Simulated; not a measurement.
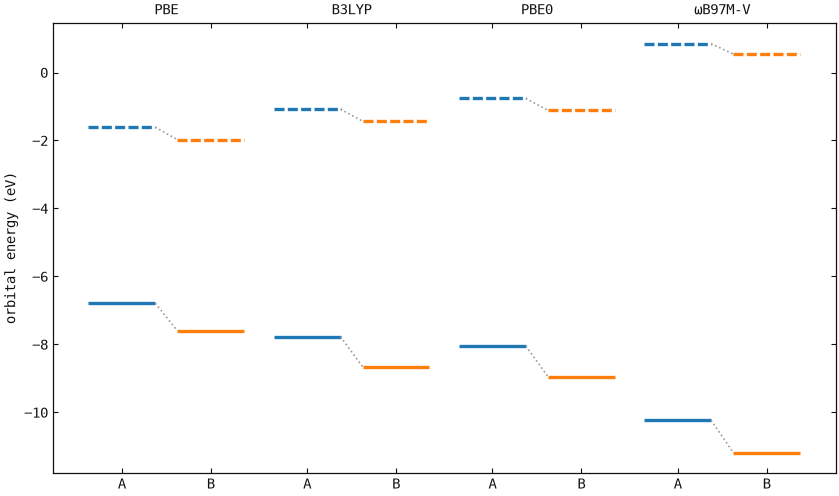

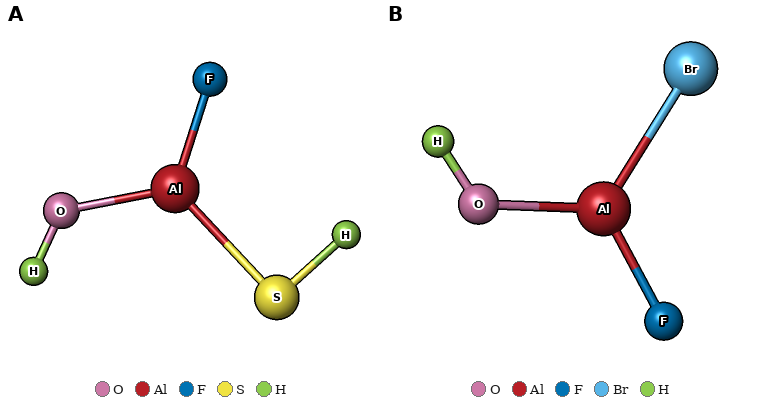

One change: A, AlH₂SOF (SMILES [OH][Al]([F])[SH]), becomes B, AlHOBrF (SMILES [OH][Al]([F])[Br]). SH on Al is replaced by Br. HOMO (solid) and LUMO (dashed) computed in def2-TZVPP at PBE0-D4/def2-TZVP geometries, both minima by their frequencies, gas phase. Empty levels above zero depend strongly on the basis.

Question: What does the change do to HOMO and LUMO?

Answer: PBE: the HOMO falls by 0.81 eV, the LUMO falls by 0.36 eV, and the separation goes from 5.18 to 5.63 eV. B3LYP: the HOMO falls by 0.89 eV, the LUMO falls by 0.35 eV, and the separation goes from 6.69 to 7.23 eV. PBE0: the HOMO falls by 0.91 eV, the LUMO falls by 0.35 eV, and the separation goes from 7.29 to 7.84 eV. ωB97M-V: the HOMO falls by 0.95 eV, the LUMO falls by 0.31 eV, and the separation goes from 11.08 to 11.73 eV.

Question: Do the functionals agree on the effect?

Answer: They agree on the direction for both levels; the HOMO shift lies between −0.95 and −0.81 eV and the LUMO shift between −0.36 and −0.31 eV, while the separations themselves differ by up to 6.1 eV between functionals.
